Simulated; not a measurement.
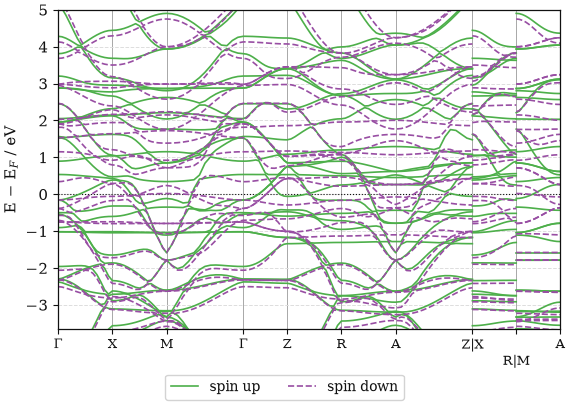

Band structure. Energies are counted from the Fermi level.

Calculation on V3S4, space group P4/mmm, 7 atoms in the cell.

Level of theory: DFT PBE, scalar-relativistic, plane waves, PAW, spin-polarised, 8×8×6 k mesh, 420 eV cutoff.

**Does this material conduct, going by its bands?**

A metal: bands cross the Fermi level along this path.

**Which levels at Z lie nearest to the Fermi level?**

At Z the nearest levels lie 0.06 eV below and 0.42 eV above the Fermi level.

The structure is an invented one, so it need not be a known or stable phase.

Timing: the PBE single point behind this (7 atoms in its input) took 5.8 min of wall time on one thread of Arm Neoverse V1, with a peak memory of 1.3 GiB. The host was shared, so the time is rough. The program was a development build.
